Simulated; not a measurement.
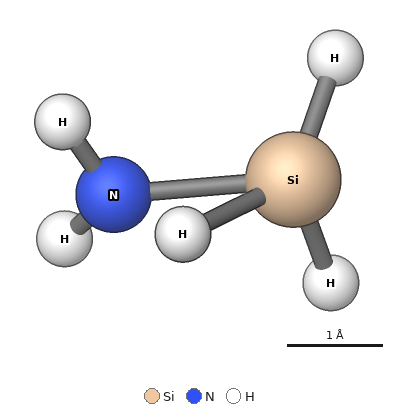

*The input geometry (ball-and-stick view, seen at a tilt).*

Bond lengths as drawn: H–N 1.02 Å, H–Si 1.50 to 1.62 Å and N–Si 1.90 Å.

## Run report: SiNH$_{5}$, molecular dynamics (part 1 of 3)

- system: SiNH$_{5}$
- method: RKS PBE0-D4/def2-SVP

It belongs to a series of runs on one base structure; here: dynamics from the highest image of the converged band.

## The input
```yaml
crystal:
  periodic: [false, false, false]
  atoms:
    - { symbol: Si, position_ang: [0.280827, 0.121669, -0.223059] }
    - { symbol: "N", position_ang: [0.962101, -0.09263, 1.539137] }
    - { symbol: H, position_ang: [0.529541, -0.636945, 2.288837] }
    - { symbol: H, position_ang: [1.491577, 0.692332, 1.910827] }
    - { symbol: H, position_ang: [1.686168, -0.392015, 0.401527] }
    - { symbol: H, position_ang: [-0.60357, 1.345469, -0.275796] }
    - { symbol: H, position_ang: [-0.673045, -1.037882, -0.255474] }
basis:
  gaussian: { orbitals: def2-SVP }
hamiltonian:
  xc: pbe0
  dispersion: d4
md:
  timestep: 0.5
  n_steps: 200
  ensemble: nve
  temperature: 300.0
  initial_velocities: maxwell_boltzmann
  seed: 8556
```

Run as:
```bash
dft run input.yaml --threads 1 --pin off --max-ram 2048MiB --backend cpu --events-out ev --progress --plain --runs-dir out
```

## The program's output
```
Engine: dft, x86_64-unknown-linux-gnu
Functional definition: PBE0
  parameter a = 0.25
  parameter kappa = 0.804
  parameter beta = 0.06672455060314922
  exchange = (1 - a)*pbe_x(kappa = kappa, mu = beta*pi^2/3) + a*exact_x
  correlation = pbe_c(beta = beta)
608 factors; integrals over basis functions are off by at most 3.3e-4 eV
mean field evaluation 1: about -9433.1626 eV, gradient 4.6e1 eV
mean field evaluation 2: about -9421.7711 eV, gradient 7.9e1 eV
mean field evaluation 4: about -9437.5466 eV, gradient 2.7e0 eV
mean field evaluation 8: about -9437.5751 eV, gradient 8.4e-2 eV
mean field -9437.57509303 eV, -346.8244876507 hartree, gradient 2.1e-5 eV, S^2 0.000000; 0 other end points of the search recorded, 0 dependent functions left out
the calculation of the forces begins
reference -9437.57511620 eV, -346.8244885023 hartree; 13, 13 occupied and 44, 44 virtual orbitals, 608 factors
md step     0: t =     0.00 fs  T =   300.0 K  F+E_penalty+E_count = -9437.64319097 eV  E_kin = 0.193890 eV  conserved = -9437.44930098 eV  (23 SCF iters)
these checks for a lower state are left out or cut short: starts, cluster_reference, orbital_swaps, neighbouring_geometries, increment
608 factors; integrals over basis functions are off by at most 3.3e-4 eV
mean field evaluation 16: about -9437.5721 eV, gradient 7.0e-1 eV
mean field -9437.57331683 eV, -346.8244223767 hartree, gradient 2.2e-5 eV, S^2 0.000000; 0 other end points of the search recorded, 0 dependent functions left out
the calculation of the forces begins
reference -9437.57334004 eV, -346.8244232295 hartree; 13, 13 occupied and 44, 44 virtual orbitals, 608 factors
md step     1: t =     0.50 fs  T =   297.4 K  F+E_penalty+E_count = -9437.64148872 eV  E_kin = 0.192212 eV  conserved = -9437.44927637 eV  (22 SCF iters)
[... from here on the SCF iterations and repeated set-up lines of each step are left out, up to the last step ...]
md step     2: t =     1.00 fs  T =   290.0 K  F+E_penalty+E_count = -9437.63662886 eV  E_kin = 0.187395 eV  conserved = -9437.44923360 eV  (22 SCF iters)
md step     3: t =     1.50 fs  T =   278.6 K  F+E_penalty+E_count = -9437.62926005 eV  E_kin = 0.180078 eV  conserved = -9437.44918210 eV  (23 SCF iters)
md step     4: t =     2.00 fs  T =   264.7 K  F+E_penalty+E_count = -9437.62018638 eV  E_kin = 0.171056 eV  conserved = -9437.44913004 eV  (23 SCF iters)
md step     5: t =     2.50 fs  T =   249.4 K  F+E_penalty+E_count = -9437.61024488 eV  E_kin = 0.161165 eV  conserved = -9437.44908012 eV  (23 SCF iters)
md step     6: t =     3.00 fs  T =   234.0 K  F+E_penalty+E_count = -9437.60025401 eV  E_kin = 0.151222 eV  conserved = -9437.44903157 eV  (23 SCF iters)
md step     7: t =     3.50 fs  T =   219.8 K  F+E_penalty+E_count = -9437.59101906 eV  E_kin = 0.142037 eV  conserved = -9437.44898228 eV  (22 SCF iters)
md step     8: t =     4.00 fs  T =   208.0 K  F+E_penalty+E_count = -9437.58335790 eV  E_kin = 0.134426 eV  conserved = -9437.44893152 eV  (22 SCF iters)
md step     9: t =     4.50 fs  T =   199.9 K  F+E_penalty+E_count = -9437.57810581 eV  E_kin = 0.129224 eV  conserved = -9437.44888145 eV  (22 SCF iters)
md step    10: t =     5.00 fs  T =   196.9 K  F+E_penalty+E_count = -9437.57607911 eV  E_kin = 0.127243 eV  conserved = -9437.44883648 eV  (23 SCF iters)
md step    11: t =     5.50 fs  T =   199.9 K  F+E_penalty+E_count = -9437.57800588 eV  E_kin = 0.129205 eV  conserved = -9437.44880129 eV  (22 SCF iters)
md step    12: t =     6.00 fs  T =   209.9 K  F+E_penalty+E_count = -9437.58445501 eV  E_kin = 0.135677 eV  conserved = -9437.44877846 eV  (22 SCF iters)
md step    13: t =     6.50 fs  T =   227.5 K  F+E_penalty+E_count = -9437.59580186 eV  E_kin = 0.147036 eV  conserved = -9437.44876608 eV  (23 SCF iters)
md step    14: t =     7.00 fs  T =   253.0 K  F+E_penalty+E_count = -9437.61226501 eV  E_kin = 0.163508 eV  conserved = -9437.44875702 eV  (22 SCF iters)
md step    15: t =     7.50 fs  T =   286.7 K  F+E_penalty+E_count = -9437.63402561 eV  E_kin = 0.185286 eV  conserved = -9437.44873954 eV  (23 SCF iters)
md step    16: t =     8.00 fs  T =   329.1 K  F+E_penalty+E_count = -9437.66141373 eV  E_kin = 0.212712 eV  conserved = -9437.44870219 eV  (22 SCF iters)
md step    17: t =     8.50 fs  T =   381.4 K  F+E_penalty+E_count = -9437.69510546 eV  E_kin = 0.246470 eV  conserved = -9437.44863555 eV  (22 SCF iters)
md step    18: t =     9.00 fs  T =   445.2 K  F+E_penalty+E_count = -9437.73627085 eV  E_kin = 0.287733 eV  conserved = -9437.44853779 eV  (23 SCF iters)
md step    19: t =     9.50 fs  T =   523.3 K  F+E_penalty+E_count = -9437.78660816 eV  E_kin = 0.338193 eV  conserved = -9437.44841518 eV  (23 SCF iters, 3 dispersion substeps)
md step    20: t =    10.00 fs  T =   618.9 K  F+E_penalty+E_count = -9437.84824637 eV  E_kin = 0.399963 eV  conserved = -9437.44828307 eV  (24 SCF iters, 3 dispersion substeps)
md step    21: t =    10.50 fs  T =   735.5 K  F+E_penalty+E_count = -9437.92353447 eV  E_kin = 0.475376 eV  conserved = -9437.44815869 eV  (23 SCF iters, 3 dispersion substeps)
md step    22: t =    11.00 fs  T =   876.9 K  F+E_penalty+E_count = -9438.01477694 eV  E_kin = 0.566716 eV  conserved = -9437.44806126 eV  (22 SCF iters, 3 dispersion substeps)
md step    23: t =    11.50 fs  T =  1045.9 K  F+E_penalty+E_count = -9438.12394664 eV  E_kin = 0.675936 eV  conserved = -9437.44801100 eV  (23 SCF iters, 3 dispersion substeps)
md step    24: t =    12.00 fs  T =  1244.5 K  F+E_penalty+E_count = -9438.25238243 eV  E_kin = 0.804349 eV  conserved = -9437.44803329 eV  (23 SCF iters, 3 dispersion substeps)
md step    25: t =    12.50 fs  T =  1473.4 K  F+E_penalty+E_count = -9438.40043406 eV  E_kin = 0.952277 eV  conserved = -9437.44815695 eV  (22 SCF iters, 3 dispersion substeps)
md step    26: t =    13.00 fs  T =  1730.8 K  F+E_penalty+E_count = -9438.56705201 eV  E_kin = 1.118640 eV  conserved = -9437.44841203 eV  (22 SCF iters, 3 dispersion substeps)
md step    27: t =    13.50 fs  T =  2012.3 K  F+E_penalty+E_count = -9438.74937194 eV  E_kin = 1.300552 eV  conserved = -9437.44881952 eV  (22 SCF iters, 3 dispersion substeps)
md step    28: t =    14.00 fs  T =  2310.2 K  F+E_penalty+E_count = -9438.94243511 eV  E_kin = 1.493059 eV  conserved = -9437.44937621 eV  (21 SCF iters, 3 dispersion substeps)
md step    29: t =    14.50 fs  T =  2613.6 K  F+E_penalty+E_count = -9439.13924298 eV  E_kin = 1.689199 eV  conserved = -9437.45004431 eV  (21 SCF iters, 3 dispersion substeps)
md step    30: t =    15.00 fs  T =  2909.7 K  F+E_penalty+E_count = -9439.33128398 eV  E_kin = 1.880532 eV  conserved = -9437.45075197 eV  (21 SCF iters, 3 dispersion substeps)
md step    31: t =    15.50 fs  T =  3184.4 K  F+E_penalty+E_count = -9439.50951497 eV  E_kin = 2.058105 eV  conserved = -9437.45140949 eV  (21 SCF iters, 3 dispersion substeps)
md step    32: t =    16.00 fs  T =  3425.1 K  F+E_penalty+E_count = -9439.66557334 eV  E_kin = 2.213638 eV  conserved = -9437.45193547 eV  (21 SCF iters, 3 dispersion substeps)
md step    33: t =    16.50 fs  T =  3621.6 K  F+E_penalty+E_count = -9439.79288766 eV  E_kin = 2.340610 eV  conserved = -9437.45227726 eV  (21 SCF iters, 3 dispersion substeps)
md step    34: t =    17.00 fs  T =  3767.6 K  F+E_penalty+E_count = -9439.88740618 eV  E_kin = 2.434985 eV  conserved = -9437.45242145 eV  (21 SCF iters, 3 dispersion substeps)
md step    35: t =    17.50 fs  T =  3861.1 K  F+E_penalty+E_count = -9439.94780325 eV  E_kin = 2.495418 eV  conserved = -9437.45238534 eV  (21 SCF iters, 3 dispersion substeps)
md step    36: t =    18.00 fs  T =  3903.8 K  F+E_penalty+E_count = -9439.97523184 eV  E_kin = 2.523021 eV  conserved = -9437.45221115 eV  (21 SCF iters, 3 dispersion substeps)
md step    37: t =    18.50 fs  T =  3900.3 K  F+E_penalty+E_count = -9439.97273173 eV  E_kin = 2.520781 eV  conserved = -9437.45195053 eV  (21 SCF iters, 3 dispersion substeps)
md step    38: t =    19.00 fs  T =  3857.0 K  F+E_penalty+E_count = -9439.94445173 eV  E_kin = 2.492800 eV  conserved = -9437.45165190 eV  (21 SCF iters, 3 dispersion substeps)
md step    39: t =    19.50 fs  T =  3780.8 K  F+E_penalty+E_count = -9439.89487708 eV  E_kin = 2.443524 eV  conserved = -9437.45135354 eV  (21 SCF iters, 3 dispersion substeps)
md step    40: t =    20.00 fs  T =  3678.2 K  F+E_penalty+E_count = -9439.82827828 eV  E_kin = 2.377199 eV  conserved = -9437.45107938 eV  (21 SCF iters, 3 dispersion substeps)
md step    41: t =    20.50 fs  T =  3555.0 K  F+E_penalty+E_count = -9439.74842268 eV  E_kin = 2.297584 eV  conserved = -9437.45083876 eV  (21 SCF iters, 3 dispersion substeps)
md step    42: t =    21.00 fs  T =  3416.2 K  F+E_penalty+E_count = -9439.65851872 eV  E_kin = 2.207892 eV  conserved = -9437.45062703 eV  (22 SCF iters, 3 dispersion substeps)
md step    43: t =    21.50 fs  T =  3266.3 K  F+E_penalty+E_count = -9439.56142264 eV  E_kin = 2.110985 eV  conserved = -9437.45043797 eV  (22 SCF iters, 3 dispersion substeps)
md step    44: t =    22.00 fs  T =  3109.3 K  F+E_penalty+E_count = -9439.45979578 eV  E_kin = 2.009528 eV  conserved = -9437.45026794 eV  (22 SCF iters, 3 dispersion substeps)
md step    45: t =    22.50 fs  T =  2949.0 K  F+E_penalty+E_count = -9439.35608103 eV  E_kin = 1.905966 eV  conserved = -9437.45011468 eV  (22 SCF iters, 3 dispersion substeps)
md step    46: t =    23.00 fs  T =  2789.0 K  F+E_penalty+E_count = -9439.25248036 eV  E_kin = 1.802506 eV  conserved = -9437.44997419 eV  (22 SCF iters, 3 dispersion substeps)
md step    47: t =    23.50 fs  T =  2632.1 K  F+E_penalty+E_count = -9439.15099321 eV  E_kin = 1.701148 eV  conserved = -9437.44984486 eV  (22 SCF iters, 3 dispersion substeps)
md step    48: t =    24.00 fs  T =  2481.4 K  F+E_penalty+E_count = -9439.05345278 eV  E_kin = 1.603727 eV  conserved = -9437.44972601 eV  (22 SCF iters, 3 dispersion substeps)
md step    49: t =    24.50 fs  T =  2339.4 K  F+E_penalty+E_count = -9438.96154810 eV  E_kin = 1.511932 eV  conserved = -9437.44961634 eV  (22 SCF iters, 3 dispersion substeps)
md step    50: t =    25.00 fs  T =  2208.5 K  F+E_penalty+E_count = -9438.87684491 eV  E_kin = 1.427332 eV  conserved = -9437.44951308 eV  (22 SCF iters, 3 dispersion substeps)
md step    51: t =    25.50 fs  T =  2091.0 K  F+E_penalty+E_count = -9438.80081741 eV  E_kin = 1.351404 eV  conserved = -9437.44941311 eV  (21 SCF iters, 3 dispersion substeps)
md step    52: t =    26.00 fs  T =  1989.1 K  F+E_penalty+E_count = -9438.73488692 eV  E_kin = 1.285575 eV  conserved = -9437.44931238 eV  (21 SCF iters, 3 dispersion substeps)
md step    53: t =    26.50 fs  T =  1905.1 K  F+E_penalty+E_count = -9438.68047708 eV  E_kin = 1.231268 eV  conserved = -9437.44920873 eV  (21 SCF iters, 3 dispersion substeps)
md step    54: t =    27.00 fs  T =  1841.3 K  F+E_penalty+E_count = -9438.63913660 eV  E_kin = 1.190033 eV  conserved = -9437.44910367 eV  (21 SCF iters, 3 dispersion substeps)
md step    55: t =    27.50 fs  T =  1800.6 K  F+E_penalty+E_count = -9438.61272578 eV  E_kin = 1.163708 eV  conserved = -9437.44901738 eV  (21 SCF iters, 3 dispersion substeps)
md step    56: t =    28.00 fs  T =  1785.8 K  F+E_penalty+E_count = -9438.60317745 eV  E_kin = 1.154177 eV  conserved = -9437.44900003 eV  (21 SCF iters, 3 dispersion substeps)
md step    57: t =    28.50 fs  T =  1798.4 K  F+E_penalty+E_count = -9438.61143924 eV  E_kin = 1.162329 eV  conserved = -9437.44911036 eV  (21 SCF iters, 3 dispersion substeps)
md step    58: t =    29.00 fs  T =  1836.4 K  F+E_penalty+E_count = -9438.63626730 eV  E_kin = 1.186872 eV  conserved = -9437.44939480 eV  (21 SCF iters, 3 dispersion substeps)
md step    59: t =    29.50 fs  T =  1893.5 K  F+E_penalty+E_count = -9438.67365178 eV  E_kin = 1.223771 eV  conserved = -9437.44988051 eV  (21 SCF iters, 3 dispersion substeps)
md step    60: t =    30.00 fs  T =  1959.2 K  F+E_penalty+E_count = -9438.71681089 eV  E_kin = 1.266248 eV  conserved = -9437.45056337 eV  (21 SCF iters, 3 dispersion substeps)
md step    61: t =    30.50 fs  T =  2019.5 K  F+E_penalty+E_count = -9438.75655546 eV  E_kin = 1.305178 eV  conserved = -9437.45137788 eV  (21 SCF iters, 3 dispersion substeps)
md step    62: t =    31.00 fs  T =  2058.4 K  F+E_penalty+E_count = -9438.78248239 eV  E_kin = 1.330332 eV  conserved = -9437.45214992 eV  (21 SCF iters, 3 dispersion substeps)
md step    63: t =    31.50 fs  T =  2062.7 K  F+E_penalty+E_count = -9438.78570228 eV  E_kin = 1.333121 eV  conserved = -9437.45258166 eV  (21 SCF iters, 3 dispersion substeps)
md step    64: t =    32.00 fs  T =  2028.4 K  F+E_penalty+E_count = -9438.76326785 eV  E_kin = 1.310956 eV  conserved = -9437.45231211 eV  (22 SCF iters, 3 dispersion substeps)
md step    65: t =    32.50 fs  T =  1968.2 K  F+E_penalty+E_count = -9438.72315345 eV  E_kin = 1.272019 eV  conserved = -9437.45113475 eV  (21 SCF iters, 3 dispersion substeps)
md step    66: t =    33.00 fs  T =  1914.2 K  F+E_penalty+E_count = -9438.68649328 eV  E_kin = 1.237172 eV  conserved = -9437.44932111 eV  (21 SCF iters, 3 dispersion substeps)
md step    67: t =    33.50 fs  T =  1910.8 K  F+E_penalty+E_count = -9438.68269722 eV  E_kin = 1.234969 eV  conserved = -9437.44772830 eV  (21 SCF iters, 3 dispersion substeps)
md step    68: t =    34.00 fs  T =  1994.5 K  F+E_penalty+E_count = -9438.73639389 eV  E_kin = 1.289015 eV  conserved = -9437.44737851 eV  (21 SCF iters, 3 dispersion substeps)
md step    69: t =    34.50 fs  T =  2172.3 K  F+E_penalty+E_count = -9438.85264386 eV  E_kin = 1.403977 eV  conserved = -9437.44866637 eV  (21 SCF iters, 3 dispersion substeps)
md step    70: t =    35.00 fs  T =  2414.6 K  F+E_penalty+E_count = -9439.01150541 eV  E_kin = 1.560525 eV  conserved = -9437.45098029 eV  (21 SCF iters, 3 dispersion substeps)
md step    71: t =    35.50 fs  T =  2667.2 K  F+E_penalty+E_count = -9439.17699632 eV  E_kin = 1.723801 eV  conserved = -9437.45319576 eV  (22 SCF iters, 3 dispersion substeps)
md step    72: t =    36.00 fs  T =  2876.5 K  F+E_penalty+E_count = -9439.31357926 eV  E_kin = 1.859095 eV  conserved = -9437.45448388 eV  (22 SCF iters, 3 dispersion substeps)
md step    73: t =    36.50 fs  T =  3008.1 K  F+E_penalty+E_count = -9439.39879968 eV  E_kin = 1.944132 eV  conserved = -9437.45466771 eV  (22 SCF iters, 3 dispersion substeps)
md step    74: t =    37.00 fs  T =  3052.1 K  F+E_penalty+E_count = -9439.42660859 eV  E_kin = 1.972556 eV  conserved = -9437.45405271 eV  (22 SCF iters, 3 dispersion substeps)
md step    75: t =    37.50 fs  T =  3017.8 K  F+E_penalty+E_count = -9439.40348056 eV  E_kin = 1.950415 eV  conserved = -9437.45306530 eV  (22 SCF iters, 3 dispersion substeps)
md step    76: t =    38.00 fs  T =  2924.7 K  F+E_penalty+E_count = -9439.34227095 eV  E_kin = 1.890232 eV  conserved = -9437.45203895 eV  (22 SCF iters, 3 dispersion substeps)
md step    77: t =    38.50 fs  T =  2794.3 K  F+E_penalty+E_count = -9439.25712320 eV  E_kin = 1.805974 eV  conserved = -9437.45114962 eV  (22 SCF iters, 3 dispersion substeps)
md step    78: t =    39.00 fs  T =  2646.0 K  F+E_penalty+E_count = -9439.16058192 eV  E_kin = 1.710137 eV  conserved = -9437.45044454 eV  (22 SCF iters, 3 dispersion substeps)
md step    79: t =    39.50 fs  T =  2495.5 K  F+E_penalty+E_count = -9439.06276392 eV  E_kin = 1.612851 eV  conserved = -9437.44991249 eV  (22 SCF iters, 3 dispersion substeps)
md step    80: t =    40.00 fs  T =  2354.9 K  F+E_penalty+E_count = -9438.97152905 eV  E_kin = 1.521996 eV  conserved = -9437.44953259 eV  (22 SCF iters, 3 dispersion substeps)
md step    81: t =    40.50 fs  T =  2233.2 K  F+E_penalty+E_count = -9438.89257614 eV  E_kin = 1.443297 eV  conserved = -9437.44927879 eV  (22 SCF iters, 3 dispersion substeps)
md step    82: t =    41.00 fs  T =  2136.0 K  F+E_penalty+E_count = -9438.82959666 eV  E_kin = 1.380470 eV  conserved = -9437.44912673 eV  (22 SCF iters, 3 dispersion substeps)
md step    83: t =    41.50 fs  T =  2066.7 K  F+E_penalty+E_count = -9438.78476885 eV  E_kin = 1.335703 eV  conserved = -9437.44906608 eV  (22 SCF iters, 3 dispersion substeps)
md step    84: t =    42.00 fs  T =  2026.8 K  F+E_penalty+E_count = -9438.75904006 eV  E_kin = 1.309944 eV  conserved = -9437.44909642 eV  (22 SCF iters, 3 dispersion substeps)
md step    85: t =    42.50 fs  T =  2015.9 K  F+E_penalty+E_count = -9438.75205905 eV  E_kin = 1.302847 eV  conserved = -9437.44921157 eV  (23 SCF iters, 3 dispersion substeps)
md step    86: t =    43.00 fs  T =  2031.2 K  F+E_penalty+E_count = -9438.76218546 eV  E_kin = 1.312794 eV  conserved = -9437.44939189 eV  (22 SCF iters, 3 dispersion substeps)
md step    87: t =    43.50 fs  T =  2069.0 K  F+E_penalty+E_count = -9438.78677636 eV  E_kin = 1.337176 eV  conserved = -9437.44960029 eV  (22 SCF iters, 3 dispersion substeps)
md step    88: t =    44.00 fs  T =  2124.4 K  F+E_penalty+E_count = -9438.82278627 eV  E_kin = 1.373003 eV  conserved = -9437.44978367 eV  (22 SCF iters, 3 dispersion substeps)
md step    89: t =    44.50 fs  T =  2193.7 K  F+E_penalty+E_count = -9438.86767643 eV  E_kin = 1.417787 eV  conserved = -9437.44988928 eV  (21 SCF iters, 3 dispersion substeps)
```

The PBE0-D4/def2-SVP dynamics run behind this (7 atoms in its input) took 2.3 min on one thread of Intel Xeon 6975P-C (Granite Rapids), with a peak memory of 0.12 GiB. The host was shared, and the program was a development build.
